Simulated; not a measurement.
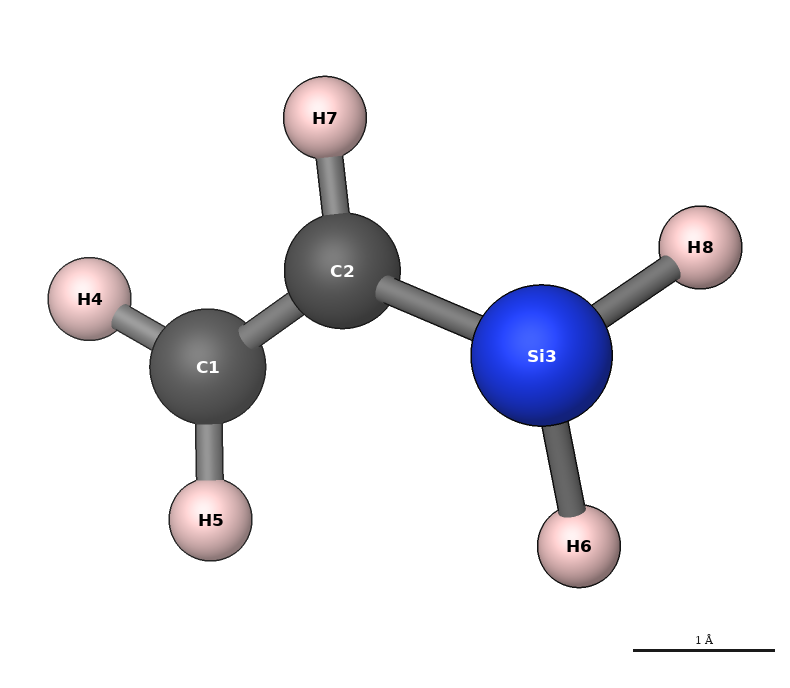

Charge −1, singlet. The geometry was computed by an optimisation with PBE0-D4/def2-TZVPD. No frequency run is at hand to confirm it as a minimum.

> Describe the coordination of atom 3.

Si3 has 3 neighbours (C2 at 1.90, H6 at 1.54, H8 at 1.54 Å); the arrangement is trigonal pyramidal.

> Describe the coordination of atom 1.

C1 has 3 neighbours (C2 at 1.34, H4 at 1.09, H5 at 1.09 Å); the arrangement is trigonal planar.

> How are the neighbours of atom 2 arranged?

C2 has 3 neighbours (C1 at 1.34, Si3 at 1.90, H7 at 1.10 Å); the arrangement is trigonal planar.

The PBE0-D4/def2-TZVPD run behind this (8 atoms in its input) took 22 s of wall time on 2 threads of Arm Neoverse V1. The host was shared, so the time is rough. The program was a development build.
